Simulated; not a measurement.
## Calibrating PBE-D4/def2-TZVPP on N-containing molecules

The atomisation enthalpy at 298 K in kJ/mol of 7 N-containing molecules: x at PBE-D4/def2-TZVPP, y from tabulated heats of molecules and atoms (CRC Handbook of Chemistry and Physics). Shapes, held fixed at every level: PBE0-D4/def2-TZVP. Flexible molecules stand in one conformer, not always the lowest. Computed values hold a harmonic thermal term (PBE0-D4/def2-TZVP) and the atoms' spin-orbit lowering. Programs: an electronic-structure code.

| molecule | x (kJ/mol) | y (kJ/mol) |
| --- | --- | --- |
| CH6N2 (methylhydrazine) | 2957 | 2875 |
| C2H8N2 (1,2-dimethylhydrazine) | 4132 | 4030 |
| C4H5N (cyclopropanecarbonitrile) | 4400 | 4247 |
| C3H9N (isopropylamine) | 4751 | 4669 |
| C5H7N (3-methylpyrrole) | 5707 | ? |
| C4H9NO (butyramide) | 5994 | 5833 |
| C6H9N (2,5-dimethylpyrrole) | 6924 | 6696 |

Question: Fit y = c + s·x to the known rows and predict y for C5H7N.

Answer: 
1. Means of the 6 rows: x = 4859.67, y = 4725.0.
2. Σ(Δx)² = 9920925, Σ(Δx·Δy) = 9577110, so the slope is 9577110/9920925 = 0.96534.
3. Intercept: 4725.0 − (0.96534) × 4859.67 = 33.8. The largest residual of the fit is 49.
4. C5H7N: 33.8 + 0.96534 × 5707 = 5543 kJ/mol.

The tabulated heats give 5513 kJ/mol, so the prediction is off by +30 kJ/mol, within the largest residual. Uncorrected, PBE-D4/def2-TZVPP misses it by +194 kJ/mol, and the other rows by 135 on average. The line removes about 80 % of this miss. Left out in turn, the other rows are missed by 35 kJ/mol on average, so much of the error is systematic among these molecules.

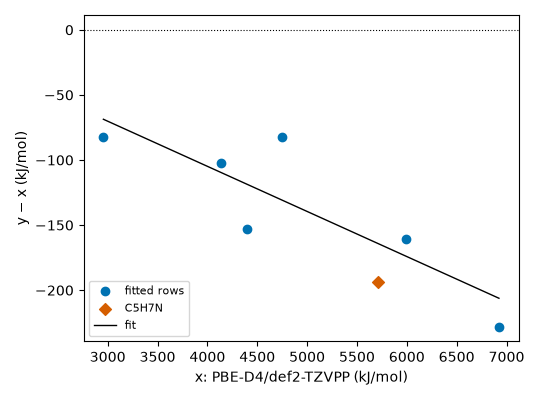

The correction y − x against x, with the fitted line and the withheld molecule.

Wall time of the runs with 9 to 16 atoms in the input: PBE-D4/def2-TZVPP single point (7 runs), 1.1 to 3.9 s each on 2 to 4 threads, plus one NVIDIA H100 GPU for 2 of the runs; PBE0-D4/def2-TZVP vibrational analysis (7 runs), 50 s to 3.7 min each on 2 to 4 threads, plus one NVIDIA H100 GPU for 2 of the runs. They ran on 2 to 4 threads of various AMD EPYC, Arm Neoverse and Intel Xeon processors (where recorded), plus one NVIDIA H100 GPU for 4 of the runs. Each time covers all that its run computed. Some hosts and some GPUs were shared, and the program was a development build.
